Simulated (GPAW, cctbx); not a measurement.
# Spherical atoms fitted to a bonded crystal: BN

BN in the cubic space group F4̄3m, with a = 3.624 Å. X-ray intensities were simulated from a PBE density from GPAW (a 550 eV cutoff and 9 × 9 × 9 k-points), with known thermal motion and noise (60,000 counts for the strongest reflection, and 1 % on top), and then refined in cctbx with spherical atoms, as is usual. The goodness of fit tells how far the misfit exceeds the noise, for three ranges of the data; d is the spacing of the reflecting planes. On the right, in the same colours: how far the refined displacement parameters U lie from the true ones.

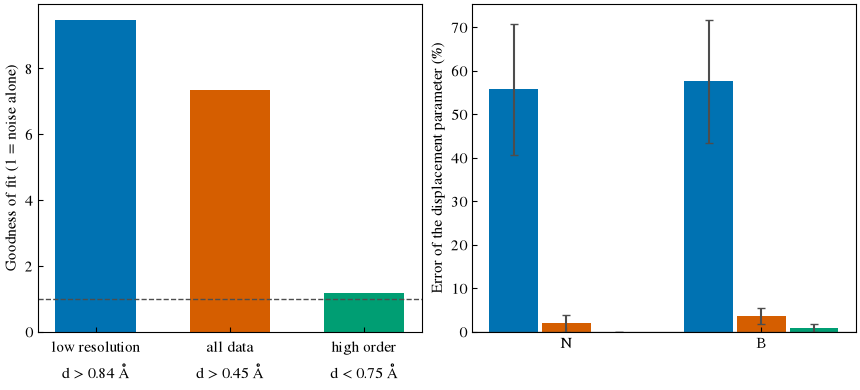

With the low-resolution data alone the goodness of fit is 9.5, with the high-order data 1.2. Electrons moved by bonding scatter mostly to low angles, and spherical atoms can't follow them there. U of B comes out 58 % too large from the low-resolution data (0.0178 instead of 0.0113 Å²) and 1 % too large from the high-order data.

```
          data  unique reflections  goodness of fit  R1 (%)
low resolution                   9             9.48    1.93
      all data                  43             7.34    2.18
    high order                  31             1.17    0.40
```

What the underlying runs cost (BN), on shared hosts:

| program | run | level | atoms | k-mesh | cutoff | hardware | runs | wall time |
| --- | --- | --- | --- | --- | --- | --- | --- | --- |
| GPAW | SCF and density | PBE | 2 | 9×9×9 | 550 eV | 4 MPI ranks of Arm Neoverse V2 | 1 | 3.2 s |
| cctbx | simulated reflections | – | – | – | – | 1 thread of Arm Neoverse V2 | 1 | 0.23 s |
| cctbx | refinement | – | – | – | – | 1 thread of Arm Neoverse V2 | 3 | 0.36 to 0.38 s each |

Each time is that of one step. Some steps read the files of earlier runs, which need not all be listed here.
